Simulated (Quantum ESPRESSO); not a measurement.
# MgI₂: electron bands

A single layer of MgI₂ with a hexagonal cell, 3.4 Å from its lowest to its highest nuclei, with a = 4.208 Å in the plane. The plot shows bands taken from a PBE calculation by Quantum ESPRESSO (a plane-wave cutoff of 1034 eV). Dots are the computed points. Zero is the top of the valence band.

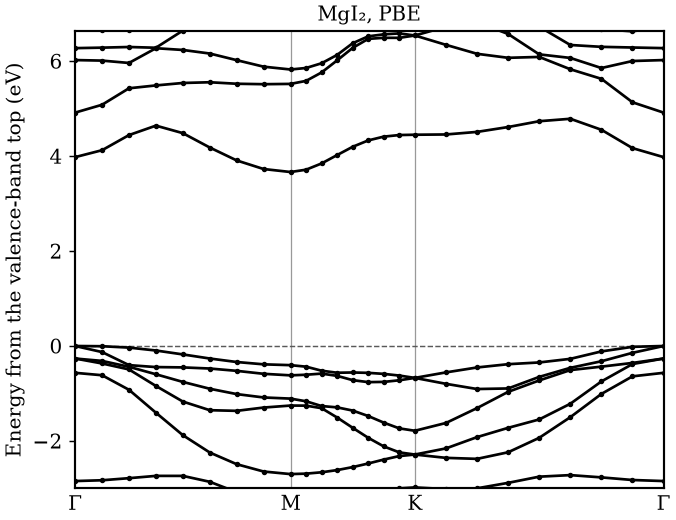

**Where on the path does the valence band peak?** At Γ.

**Where is the bottom of the conduction band?** At M.

**Is the gap on this path direct, and how large is it?** Indirect, 3.67 eV; the smallest vertical gap is 3.98 eV.

PBE as a rule gives too small a gap, so the measured one is probably larger. Spin–orbit coupling is left out.

Wall times in the study that this comes from, which may hold more runs than are used here (Quantum ESPRESSO's pw.x, PBE, MgI2, 3 atoms, cutoff 76 Ry), all on 4 MPI ranks of Arm Neoverse V1, shared host:

| run | k-mesh | wall time |
| --- | --- | --- |
| SCF | 9×9×1 | 43 s |
| bands at fixed density | – | 24 s |

Each time is that of one step. Some steps read the files of earlier runs, which need not all be listed here.

[This study's Quantum ESPRESSO runs used version 7.5.]
